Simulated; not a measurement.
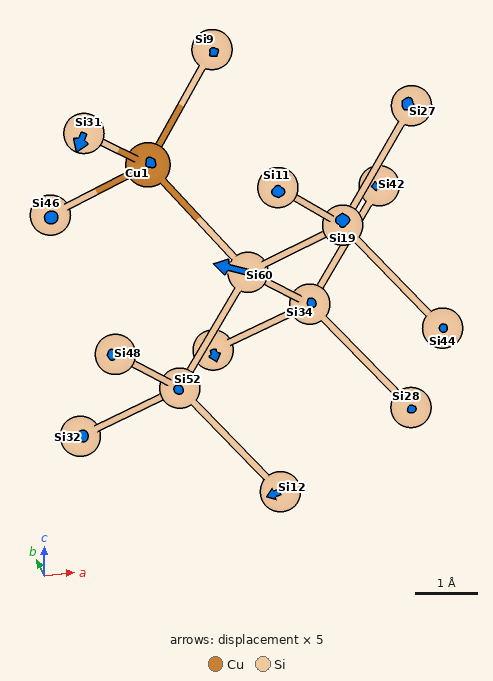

A relaxation of a defect cell of composition Cu$_{2}$Si$_{62}$. The starting structure is drawn; blue arrows show the displacements, magnified 5 times.

Style: ball-and-stick. Shown: the atoms within 4.2 Å of the atom that moves most (axes of the cell of the calculation), from a free direction.

Theory: DFT, PBEsol, PAW, plane waves. Set-up: plane-wave cutoff 420 eV; k-point mesh 1 × 1 × 1; mesh shifted by (0.25, 0.25, 0.25); collinear spin; atoms relaxed in a fixed cell; force threshold 0.03 eV/Å; at most 80 steps.

Q: What did the optimiser do to the structure, and how much energy did it gain?

A: Over 3 geometry steps the energy falls by 0.836 eV per cell of the calculation. Largest force component: 1.3 eV/Å at the start, 0.021 eV/Å at the end. The largest move is that of a Si atom, 0.12 Å along [−3 2 0]. By element the largest moves are Si 0.12 Å, Cu 0.06 Å. The cell stays as it was. Near-neighbour distances that change, for instance: Cu–Si 2.418 → 2.320 Å, Si–Si 2.306 → 2.379 Å, Si–Si 2.423 → 2.354 Å, Si–Si 2.295 → 2.353 Å. Bond angles that change, for instance: Si–Si–Si 112.3° → 106.8°, Cu–Si–Si 109.0° → 114.3°, Si–Si–Si 113.1° → 109.0°. Cost: 10 s on 1 × NVIDIA GB300 Max-Q with 8 threads of Arm Neoverse-V2, peak memory 2 GiB.
